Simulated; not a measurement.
# W2NS2 MXene monolayer in a perpendicular field

Aim: how the W2NS2 MXene monolayer screens a field along its normal, and what the field does to its bands. A positive field points along +c.

Calculated with an electronic-structure code; plane-wave DFT, PBE-D3(BJ), built-in PAW.

## 1. Set-up

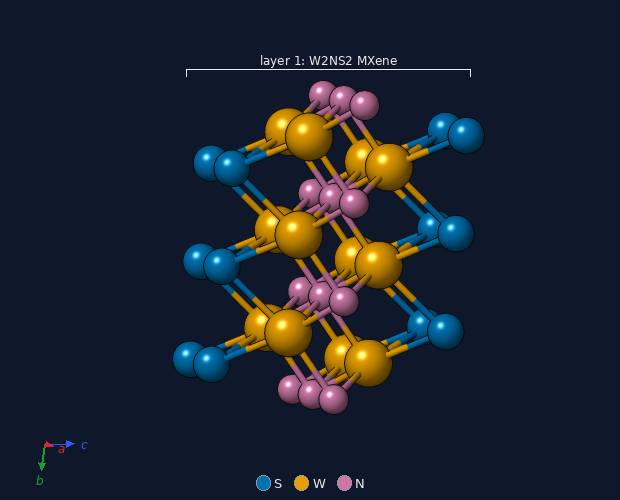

Start, viewed from the side, with the c axis across the page; sulfur blue, tungsten orange, nitrogen pink. 2×3×1 cells are drawn. Some periodic images of atoms are drawn too.

The cell holds 5 atoms: 2 S, 2 W and 1 N. Cell: a = 3.054 Å, b = 3.054 Å, c = 42.977 Å, α = 90.0°, β = 90.0°, γ = 120.0°. Vacuum lies along c.

## 2. Relaxation

The starting cell is a guess, so the in-plane lattice and the atoms are relaxed first, with the slab cut off from its images along the normal.

The input, input.yaml:

```yaml
crystal:
  lattice:
    - [3.053908, 0.0, 0.0]
    - [-1.526954, 2.6447619088, 0.0]
    - [0.0, 0.0, 42.9772096949]
  atoms:
    - { symbol: S, position: [0.3333333333, 0.6666666667, 0.4304607054] }
    - { symbol: W, position: [0.6666666667, 0.3333333333, 0.4719620994], spin: 1.0 }
    - { symbol: "N", position: [0.0, 0.0, 0.5] }
    - { symbol: W, position: [0.3333333333, 0.6666666667, 0.5280379006], spin: 1.0 }
    - { symbol: S, position: [0.6666666667, 0.3333333333, 0.5695392946] }
  periodic: [true, true, false]
magnetization:
  spin_polarized: true
kpoints:
  mp_grid: { grid: [12, 12, 1] }
hamiltonian:
  xc: pbe
  dispersion: d3bj
scf:
  occupations: { method: fermi_dirac, width: 0.05 }
  convergence: { dr2_threshold: 1.0e-09 }
relax:
  f_tol: 0.004
  max_steps: 90
  cell: {}
output:
  write_potential: true
  write_density: true
  volumetric_format: npy
```

Command:

```bash
dft run input.yaml --threads 2 --pin off --max-ram 3072MiB --backend cpu --events-out ev --progress --plain --runs-dir out
```

Numbers of over 12 decimals in the logs are rounded to 6 here.

What it wrote:

```text
Warning: relax.cell: scf.convergence.dr2_threshold = 1e-9 eV is looser than the 1.95870095071e-10 eV advised for a relaxation that steers and ends on the stress (1e-10 eV for each atom of the cell: 5, times the square of relax.cell.stress_2d_tol = 0.05 N/m over 16.0 Å (the atoms' height at the walk's start and 5 Å past either face), 3.129e-2 GPa, over a crystal's default 0.05). What an SCF threshold leaves in a stress goes as its square root, and in the free energy as the threshold itself, and one threshold admits the most on a small cell: [figures from the program's tests cut] Set scf.convergence.dr2_threshold to 1.95870095071e-10 eV or tighter. [rest of the remark cut]
Engine: dft, x86_64-unknown-linux-gnu
Pseudopotentials: kind: paw
Pseudopotential: S, paw, valence charge 6, recommended cutoff 420 eV (normal), S.paw
Pseudopotential: W, paw, valence charge 14, recommended cutoff 420 eV (normal), W.paw
Pseudopotential: N, paw, valence charge 5, recommended cutoff 420 eV (normal), N.paw
Functional definition: PBE
  parameter kappa = 0.804
  parameter beta = 0.066725
  exchange = pbe_x(kappa = kappa, mu = beta*pi^2/3)
  correlation = pbe_c(beta = beta)
Crystal: 5 atoms, lattice volume = 347.121 Å³
Basis set: ecut = 420 eV, 6731 PW (Γ), exchange–correlation on 48×48×576 points (8 copies of the dense FFT grid, shifted against one another)
Bands: 29, of which v1, the nominal top of the filled ones, is band 23 counted from 1 (22 counted from 0)
Symmetry: 12 space group operations
Space group: P-3m1 (ITA 164), of the structure as read, at distance tolerance 7.0e-5 Å
Magnetic group: BNS 164.85 (UNI 1315), of the structure as read, at distance tolerance 7.0e-5 Å
k-points: 19 of 144
Non-local potential: S, projectors of the file, l = 0: 2, l = 1: 2, l = 2: 2
Non-local potential: W, projectors of the file, l = 0: 3, l = 1: 2, l = 2: 2, l = 3: 1
Non-local potential: N, projectors of the file, l = 0: 2, l = 1: 2, l = 2: 1
PAW form: soft (Blöchl's): semilocal exchange-correlation on the pseudo side does not see the compensation charge
PAW one-centre angular grid: S, 110 points (default); XC on 64 Gauss nodes
PAW one-centre angular grid: W, 590 points (default); XC on 64 Gauss nodes
PAW one-centre angular grid: N, 110 points (default); XC on 64 Gauss nodes
Initial density: superposition of atomic densities (neutral atoms: chi_scale 0, normalization atom)
Starting moments: Σ|m| = 2 μB on 2 of 5 sites
Initial wavefunctions: pseudopotential atomic-orbital guess
Functional: x = pbe(κ = 0.804, μ = 0.219515), c = pbe(β = 0.066725)
SCF iter   1: F=—  HF=-22961.756209 eV  |F-HF|=—  |Δ(HF+E_count)|=         —  Δρ=2.36e-2 (↑2.36e-2 ↓1.93e-2)  dr2=7.60e0  dr2_m=9.58e-2  M=0.977 μB ∫|m|=1.123 μB  β_m=0.30  ethr=3.10e-3  ⟨swp⟩=16.5  Hψ=9261  notcnv=0
Mixer restart at iter 1: flushing history
preconditioner: auto → LDOS  [metal: Δε(μ)=0.056 eV  Ē_g=9.398 eV  σ=0.050 eV  W_gap=0.27  n_scr=26 (ndim 8)  ℏωp=10.7 eV  f_vac=0.769  D(μ)=2.88/eV (n_scr^D=16)]
spin=Collinear: LDOS preconditioning applied to the charge; magnetization (m = ρ↑ − ρ↓) channel mixes plain (no charge-response kernel on spin).
SCF iter   2: F=—  HF=-22960.807124 eV  |F-HF|=—  |Δ(HF+E_count)|=   9.49e-1  Δρ=1.71e-2 (↑1.71e-2 ↓1.43e-2)  dr2=4.16e0  dr2_m=5.77e-2  M=0.875 μB ∫|m|=1.011 μB  β_m=0.60  ethr=3.10e-3  ⟨swp⟩=3.6  Hψ=2401  notcnv=0  defer=26
SCF iter   3: F=—  HF=-22959.965131 eV  |F-HF|=—  |Δ(HF+E_count)|=   8.42e-1  Δρ=3.30e-3 (↑3.30e-3 ↓3.07e-3)  dr2=1.94e-1  dr2_m=1.16e-2  M=0.510 μB ∫|m|=0.592 μB  β_m=0.58  ethr=3.10e-3  ⟨swp⟩=4.3  Hψ=2771  notcnv=0  defer=26
SCF iter   4: F=—  HF=-22960.024400 eV  |F-HF|=—  |Δ(HF+E_count)|=         —  Δρ=3.03e-3 (↑2.55e-3 ↓3.03e-3)  dr2=1.61e-2  dr2_m=2.21e-2  M=0.169 μB ∫|m|=0.217 μB  β_m=0.58  ethr=4.32e-4  ⟨swp⟩=3.8  Hψ=2893  notcnv=0  defer=18
SCF iter   5: F=—  HF=-22960.025212 eV  |F-HF|=—  |Δ(HF+E_count)|=   8.11e-4  Δρ=1.58e-3 (↑1.48e-3 ↓1.58e-3)  dr2=1.96e-3  dr2_m=7.20e-3  M=0.106 μB ∫|m|=0.136 μB  β_m=0.79  ethr=3.58e-5  ⟨swp⟩=3.8  Hψ=2788  notcnv=0  defer=19
SCF iter   6: F=—  HF=-22960.026808 eV  |F-HF|=—  |Δ(HF+E_count)|=   1.60e-3  Δρ=3.39e-4 (↑2.51e-4 ↓3.39e-4)  dr2=2.31e-4  dr2_m=2.50e-4  M=0.025 μB ∫|m|=0.032 μB  β_m=0.84  ethr=4.35e-6  ⟨swp⟩=3.4  Hψ=2655  notcnv=0  defer=19
SCF iter   7: F=—  HF=-22960.026875 eV  |F-HF|=—  |Δ(HF+E_count)|=   6.74e-5  Δρ=7.99e-5 (↑7.99e-5 ↓5.70e-5)  dr2=2.02e-5  dr2_m=1.19e-5  M=0.006 μB ∫|m|=0.008 μB  β_m=0.80  ethr=5.12e-7  ⟨swp⟩=3.3  Hψ=2669  notcnv=0  defer=19
SCF iter   8: F=—  HF=-22960.026883 eV  |F-HF|=—  |Δ(HF+E_count)|=   7.86e-6  Δρ=2.13e-5 (↑1.23e-5 ↓2.13e-5)  dr2=2.34e-6  dr2_m=5.98e-7  M=0.001 μB ∫|m|=0.001 μB  β_m=0.82  ethr=4.48e-8  ⟨swp⟩=3.2  Hψ=2554  notcnv=0  defer=19
SCF iter   9: F=—  HF=-22960.026886 eV  |F-HF|=—  |Δ(HF+E_count)|=   2.30e-6  Δρ=6.48e-6 (↑6.48e-6 ↓4.08e-6)  dr2=9.05e-8  dr2_m=7.59e-8  M=0.000 μB ∫|m|=0.000 μB  β_m=0.88  ethr=5.21e-9  ⟨swp⟩=3.3  Hψ=2529  notcnv=0  defer=19
SCF iter  10: F=—  HF=-22960.026886 eV  |F-HF|=—  |Δ(HF+E_count)|=   3.66e-7  Δρ=2.04e-6 (↑2.04e-6 ↓1.45e-6)  dr2=3.23e-9  dr2_m=9.12e-9  M=0.000 μB ∫|m|=0.000 μB  β_m=0.94  ethr=2.01e-10  ⟨swp⟩=3.8  Hψ=2781  notcnv=0  defer=19
SCF iter  11: F=—  HF=-22960.026886 eV  |F-HF|=—  |Δ(HF+E_count)|=   3.01e-8  Δρ=2.17e-7 (↑2.13e-7 ↓2.17e-7)  dr2=1.77e-10  dr2_m=1.29e-10  M=0.000 μB ∫|m|=0.000 μB  β_m=0.97  ethr=7.17e-12  ⟨swp⟩=4.5  Hψ=3209  notcnv=0  defer=19
SCF iter  12: F=-22960.026886 eV  HF=-22960.026886 eV  |F-HF|=1.75e-10  |Δ(HF+E_count)|=   2.94e-9  Δρ=5.40e-8 (↑3.42e-8 ↓5.40e-8)  dr2=4.23e-11  dr2_m=1.37e-12  M=0.000 μB ∫|m|=0.000 μB  ethr=1.00e-12  ⟨swp⟩=9.9  Hψ=9590  notcnv=0
WARN: the starting moments were not kept: the SCF closed with an absolute magnetisation of 2.0e-6 μB, where they sum to 2 μB in size (2 sites). That is at most 0.1 of that sum. Measured as dr2_m measures the in/out step, that magnetisation stands 3.5e-13 eV from none, at or under the dr2_threshold of 1.0e-9 eV: it is no larger than a step whose dr2_m would equal this threshold. The system may hold no moment; this SCF [...]
SCF 1 converged in 12 iterations: F = -22960.026886 eV  dr2 = 4.23e-11
  greatest PAW one-centre occupation: 1.000 electrons in one spin orbital (limit 2), on the W atom at site 3 (counted from 0), in its partial waves of l = 0
[...]
relax step   5: F+E_penalty+E_count = -22960.66823447 eV  Δ(F+E_penalty+E_count) = -5.994e-2 eV  max|allowed force component| = 6.124e-2 eV/Å  Δτ_max = 0.0855 Å  P = -1.007 N/m  Ω = 336.253 Å³  energy of the carried Pulay correction = +2.399e-3 eV  fix = [c, alpha, beta]  reactions: c -0.000 N/m  (10 SCF iters, accepted)
[...]
relax step   6: F+E_penalty+E_count = -22960.67004044 eV  Δ(F+E_penalty+E_count) = -1.806e-3 eV  max|allowed force component| = 5.799e-3 eV/Å  Δτ_max = 0.0057 Å  P = -0.086 N/m  Ω = 334.179 Å³  energy of the carried Pulay correction = +2.866e-3 eV  fix = [c, alpha, beta]  reactions: c -0.000 N/m  (8 SCF iters, accepted)
[...]
relax step   7: F+E_penalty+E_count = -22960.67008421 eV  Δ(F+E_penalty+E_count) = -4.377e-5 eV  max|allowed force component| = 5.467e-4 eV/Å  Δτ_max = 0.0002 Å  P = -0.001 N/m  Ω = 334.030 Å³  energy of the carried Pulay correction = +2.899e-3 eV  fix = [c, alpha, beta]  reactions: c -0.000 N/m  (6 SCF iters, accepted)
[...]
relax step   8: F+E_penalty+E_count = -22960.66769567 eV  Δ(F+E_penalty+E_count) = +2.389e-3 eV  max|allowed force component| = 3.523e-4 eV/Å  Δτ_max = 0.0000 Å  P = -0.052 N/m  Ω = 334.030 Å³  fix = [c, alpha, beta]  reactions: c -0.000 N/m  stress off target by 5.18e-2 N/m on what of the cell is left free  SCF on the basis re-selected at this cell (its energy is not comparable with the rows above)  (5 SCF iters)
[...]
relax step   9: F+E_penalty+E_count = -22960.66773886 eV  Δ(F+E_penalty+E_count) = -4.319e-5 eV  max|allowed force component| = 7.355e-4 eV/Å  Δτ_max = 0.0008 Å  P = +0.001 N/m  Ω = 333.866 Å³  energy of the carried Pulay correction = +3.681e-5 eV  fix = [c, alpha, beta]  reactions: c +0.000 N/m  (6 SCF iters, accepted)
iter 1 solved again at ethr=3.31e-7 eV; its pass at ethr=3.10e-3 eV (dr2=1.49e-4 eV) is discarded
SCF iter   1: F=—  HF=-22960.667537 eV  |F-HF|=—  |Δ(HF+E_count)|=         —  Δρ=6.99e-7 (↑6.93e-7 ↓6.99e-7)  dr2=3.95e-9  dr2_m=1.22e-11  M=0.000 μB ∫|m|=0.000 μB  β_m=0.65  ethr=3.31e-7  ⟨swp⟩=7.1  Hψ=15244  notcnv=0
eigensolver tolerance schedule: the retry pair's looser diagonalisation over-reported the residual by 37757.04 of it (diagonalisation noise at an unbounded share of the residual, at the tolerance the schedule requests for it); recorded, not acted on — ethr = c·dr2/N_el stays at c = 1.0e-1
preconditioner: auto → LDOS  [metal: Δε(μ)=0.043 eV  Ē_g=8.846 eV  σ=0.050 eV  W_gap=0.21  n_scr=22 (ndim 8)  ℏωp=10.9 eV  f_vac=0.769  D(μ)=2.70/eV (n_scr^D=16)]
spin=Collinear: LDOS preconditioning applied to the charge; magnetization (m = ρ↑ − ρ↓) channel mixes plain (no charge-response kernel on spin).
SCF iter   2: F=—  HF=-22960.667699 eV  |F-HF|=—  |Δ(HF+E_count)|=   1.63e-4  Δρ=4.24e-7 (↑4.24e-7 ↓4.20e-7)  dr2=2.75e-9  dr2_m=3.81e-12  M=0.000 μB ∫|m|=0.000 μB  β_m=0.34  ethr=8.78e-12  ⟨swp⟩=8.4  Hψ=6098  notcnv=0
SCF iter   3: F=—  HF=-22960.667699 eV  |F-HF|=—  |Δ(HF+E_count)|=   2.74e-9  Δρ=2.65e-7 (↑2.65e-7 ↓2.57e-7)  dr2=5.32e-10  dr2_m=3.70e-12  M=0.000 μB ∫|m|=0.000 μB  β_m=0.67  ethr=6.11e-12  ⟨swp⟩=3.3  Hψ=1993  notcnv=0
SCF iter   4: F=-22960.667699 eV  HF=-22960.667699 eV  |F-HF|=1.27e-10  |Δ(HF+E_count)|=  4.73e-10  Δρ=7.23e-8 (↑6.91e-8 ↓7.23e-8)  dr2=2.40e-11  dr2_m=7.78e-13  M=0.000 μB ∫|m|=0.000 μB  ethr=1.18e-12  ⟨swp⟩=15.4  Hψ=10870  notcnv=0
the starting moments were not kept: the SCF closed with an absolute magnetisation of 2.3e-6 μB, where they sum to 2 μB in size (2 sites). That is at most 0.1 of that sum. Measured as dr2_m measures the in/out step, that magnetisation stands 5.0e-13 eV from none, at or under the dr2_threshold of 1.0e-9 eV: it is no larger than a step whose dr2_m would equal this threshold.
SCF 10 converged in 4 iterations: F = -22960.667699 eV  dr2 = 2.40e-11
relax step  10: F+E_penalty+E_count = -22960.66769925 eV  Δ(F+E_penalty+E_count) = +3.961e-5 eV  max|allowed force component| = 7.417e-4 eV/Å  Δτ_max = 0.0000 Å  P = +0.001 N/m  Ω = 333.866 Å³  fix = [c, alpha, beta]  reactions: c +0.000 N/m  stress off target by 6.03e-4 N/m on what of the cell is left free  SCF on the basis re-selected at this cell (its energy is not comparable with the rows above)  (4 SCF iters)
basis re-selected at this cell: Δ(F+E_penalty+E_count) = +3.961e-5 eV, ΔP = -0.000 N/m vs the last step (what re-selecting the basis moved, of the pressure what is left beyond the Pulay correction that the steps carried, after the strain that the cell walked since its last selection, with what the two solves' SCF thresholds leave and, on support functions, any second-order correction that the steps lacked; it is no m [...]
SCF converged after 4 iterations
Magnetization: 0.0000 μB (22.5000 up, 22.5000 down)
Absolute magnetization: 0.0000 μB (∫|ρ↑−ρ↓|, with the PAW one-centre terms)
Spin contamination: 0.0000 ħ² per cell (⟨S²⟩ above its minimum at these occupations)
Per-site moments (μB) at R_I (Å): [(-1.0313846291155302e-7, 0.987563), (5.224215693788086e-7, 0.920175), (1.2681467775458532e-7, 0.920175), (5.224215693692867e-7, 0.920175), (-1.0313846290941657e-7, 0.987563)]
Free energy (F): -22960.667699 eV
Harris-Foulkes:  -22960.667699 eV  (|F-HF|=1.27e-10)
Internal energy: -22960.645992 eV  (E = F + TS)
E sigma→0 (E₀):  -22960.656845 eV
Entropy (-TS):   -0.021708 eV (-4.342 meV/atom)
Fermi energy:    -4.970321 eV
--- Per-component energies (eV) ---
  E_band       = -1180.329364
  E_kinetic    = 1251.660465
  E_local      = -201019.213992  (includes V_loc(G=0)·N_el)
  E_nonlocal   = 104.197447
  E_hartree    = 99746.952476
  E_xc         = -790.006242
  E_vxc        = -731.445613  (∫ρ·V_xc dr)
  E_paw        = -18453.027232  (= ΣΔE_a)
  E_vpaw       = -279.432349  (= ΣTr[D̂ρ^β])
  E_aug_tail   = -0.000055  (compensation charges beyond the density's cutoff)
  E_ewald      = 96200.648219
  E_disp       = -1.857077  (pairwise vdW)
  E_smearing   = -0.021708  (= −TS)
  E_closure    = 0.000000  (closes the sum)
  Σ components = -22960.667699   (vs F -22960.667699, Δ=0.00e0)
--- Forces (eV/Å), atoms counted from 1 ---
  atom   1  S     -0.00000000    -0.00000000    -0.00074170
  atom   2  W     -0.00000000     0.00000000     0.00028608
  atom   3  N      0.00000000     0.00000000     0.00000000
  atom   4  W     -0.00000000    -0.00000000    -0.00028608
  atom   5  S      0.00000000     0.00000000     0.00074170
  max |Σ_I F_I| component: 9.25e-18 eV/Å
--- 2D stress c σ (N/m, compression-positive) ---
        0.000603       0.000000       0.000000
        0.000000       0.000603       0.000000
        0.000000       0.000000       0.000000
  P = ½ c Tr σ = 0.0006 N/m
--- Band table (eV; the first three rows and the last of 38) ---
  k-point 0 ↑: bands = [... 19 lower, -5.6742, -5.6742, -5.6690, -5.6690, -5.5101, -4.8218, -4.8218, -2.2651, ... 2 higher]
  k-point 1 ↑: bands = [... 19 lower, -6.7181, -6.4541, -5.4042, -5.2627, -4.9661, -4.8297, -4.7520, -2.5391, ... 2 higher]
  k-point 2 ↑: bands = [... 19 lower, -6.9096, -6.9088, -6.0157, -5.2039, -5.0552, -4.2666, -3.9463, -2.5806, ... 2 higher]
  k-point 18 ↓: bands = [... 19 lower, -9.2184, -5.1711, -4.6867, -4.6867, -4.0592, -3.2920, -3.2920, -2.2858, ... 2 higher]
  the weakly bound empty levels are not read free of the cell's end (no_gap_told)
--- Relaxed structure (8 steps of the walk, 7 accepted, 2 SCFs on fresh bases) ---
  F+E_penalty+E_count = -22960.66769925 eV   max|allowed force component| = 7.417e-4 eV/Å   (the final SCF, on the basis selected at the relaxed cell)
  cell:  # Å, volume = 333.8660 Å³
    - [2.995034, 0.0, 0]
    - [-1.497517, 2.593775, 0]
    - [0, 0, 42.9772096949]
  atoms:
    - { symbol: S, position: [0.333333, 0.666667, 0.428682] }
    - { symbol: W, position: [0.666667, 0.333333, 0.467209] }
    - { symbol: N, position: [0, 0, 0.5] }
    - { symbol: W, position: [0.333333, 0.666667, 0.532791] }
    - { symbol: S, position: [0.666667, 0.333333, 0.571318] }
```

It took 1.8 min on 2 threads of Intel Xeon Platinum 8488C (Sapphire Rapids), shared host; peak memory 0.83 GiB.

The steps of the relaxation:

| step | energy less that of the first step (eV) | largest force component (eV/Å) | volume (Å³) |
| --- | --- | --- | --- |
| 1 | 0.0000 | 3.3918 | 347.12 |
| 2 | -0.4703 | 0.6941 | 355.40 |
| 3 | -0.5814 | 0.4447 | 349.27 |
| 4 | -0.5803 | 0.6218 | 328.19 |
| 5 | -0.6413 | 0.0612 | 336.25 |
| 6 | -0.6432 | 0.0058 | 334.18 |
| 7 | -0.6432 | 0.0005 | 334.03 |
| 8* | -0.6408 | 0.0004 | 334.03 |
| 9 | -0.6409 | 0.0007 | 333.87 |
| 10* | -0.6408 | 0.0007 | 333.87 |

Relaxation steps marked * repeat the geometry before them on a plane-wave basis chosen anew for their cell, so energy and pressure can jump there. Relaxation step 4 was tried and not accepted.

The run keeps the 12 symmetry operations that it works with, so distortions that break them were not tested.

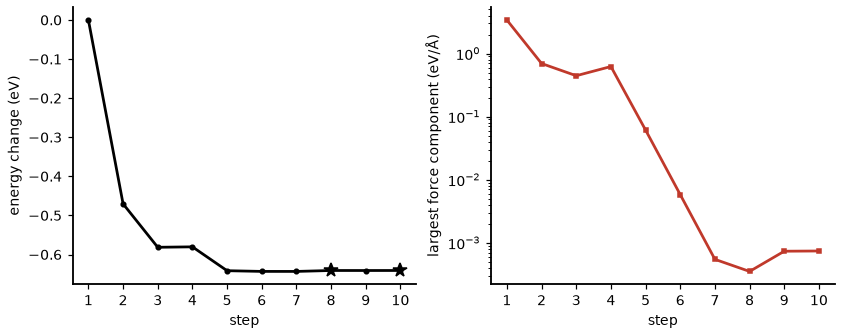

Energy and largest force along the relaxation. Stars mark steps on a basis chosen anew.

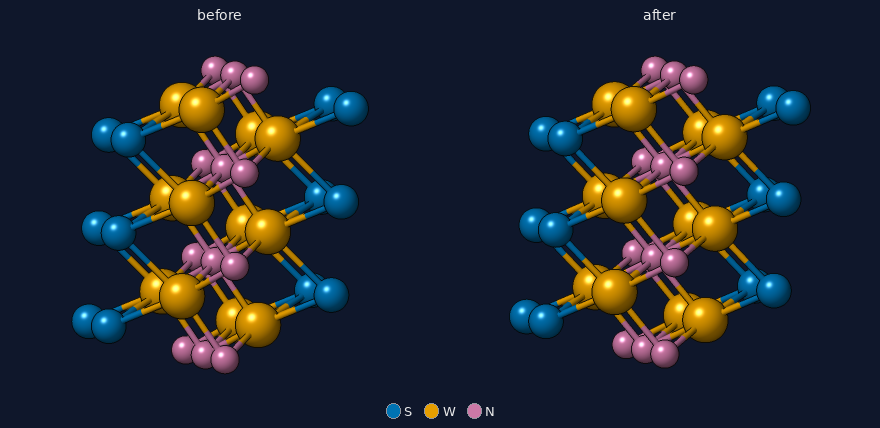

The structure before and after the relaxation, drawn at the same scale.

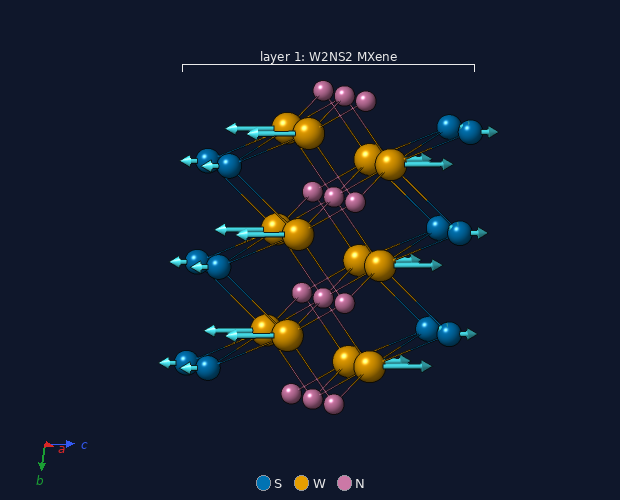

Displacements in the relaxation, exaggerated, measured against the changing cell; the longest in the cell stands for 0.20 Å. 2×3×1 cells are drawn. Some periodic images of atoms are drawn too.

| cell as run | before | after | change |
| --- | --- | --- | --- |
| a (Å) | 3.054 | 2.995 | -1.9 % |
| b (Å) | 3.054 | 2.995 | -1.9 % |

The atoms that moved most (Å, along periodic axes as changes of fractional coordinates times the final cell, across vacuum about the mean position):

| atom | dx | dy | dz | length |
| --- | --- | --- | --- | --- |
| W4 | 0.000 | 0.000 | 0.204 | 0.204 |
| W2 | 0.000 | 0.000 | -0.204 | 0.204 |
| S1 | 0.000 | 0.000 | -0.076 | 0.076 |
| S5 | 0.000 | 0.000 | 0.076 | 0.076 |

Final coordinates:

```cif
data_structure
_symmetry_space_group_name_H-M 'P 1'
_symmetry_Int_Tables_number 1
_cell_length_a 2.9950
_cell_length_b 2.9950
_cell_length_c 42.9772
_cell_angle_alpha 90.000
_cell_angle_beta 90.000
_cell_angle_gamma 120.000
_cell_volume 333.87
loop_
_atom_site_label
_atom_site_type_symbol
_atom_site_fract_x
_atom_site_fract_y
_atom_site_fract_z
_atom_site_occupancy
S1 S 0.33333 0.66667 0.42868 1
W2 W 0.66667 0.33333 0.46721 1
N3 N 0.00000 0.00000 0.50000 1
W4 W 0.33333 0.66667 0.53279 1
S5 S 0.66667 0.33333 0.57132 1
```

This step gave:

```yaml
energy_at_zero_smearing: -22960.6568 eV
```

The lattice constant a goes from 3.054 to 2.995 Å.

(Continued in part 2 of 2.)

[Logs are printed without paths, hosts, clocks, repeated set-up lines and the standing remarks that a program may print on its own settings, such as how far it seeks lower states.]

[Hosts, paths, dates, database ids (printed as entryN), source tags and the programs' standing remarks are cut or masked in the printed files.]

[Maps of the electrostatic potential energy from the program leave out the sawtooth potential of an applied field or a dipole correction, so their vacuum need not be flat; planar profiles and work functions include it.]
